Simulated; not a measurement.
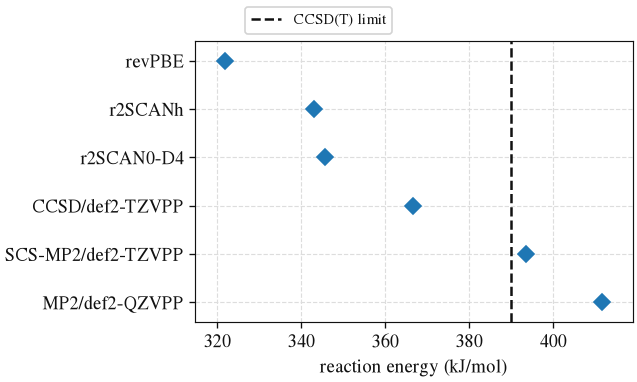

Electronic reaction energy of CH₆FGeN (C[NH][GeH2][F]) → GeH₂F ([F][GeH2]) [doublet] + CH₄N (C[NH]) [doublet] (SMILES in brackets) at several levels (functionals in def2-TZVPP unless a basis is named), isolated molecules at PBE0-D4 triple-zeta geometries, minima by their frequencies, no zero-point or thermal terms. The line is frozen-core CCSD(T) at the basis limit (MP2 extrapolated from triple and quadruple zeta, plus CCSD(T) less MP2 in a smaller set). No dispersion term is added to revPBE and r2SCANh. The distance of CCSD/def2-TZVPP, SCS-MP2/def2-TZVPP and MP2/def2-QZVPP to the limit includes basis error. The limit lies 13.8 kJ/mol from CCSD(T)/def2-TZVPP, so the line itself is uncertain by a part of that.

> What range do the values span, the line included?

From 322.0 kJ/mol (revPBE) to 411.8 kJ/mol (MP2/def2-QZVPP).

> Which level comes closest to the line (CCSD(T) limit), and which misses most?

Closest SCS-MP2/def2-TZVPP (393.5 kJ/mol), against 389.9 kJ/mol; farthest revPBE (322.0 kJ/mol).

Caveats: no scalar relativity up to krypton; outer-core shells are correlated without core-valence functions, which makes the correlated values less sure; one conformer of each flexible molecule.
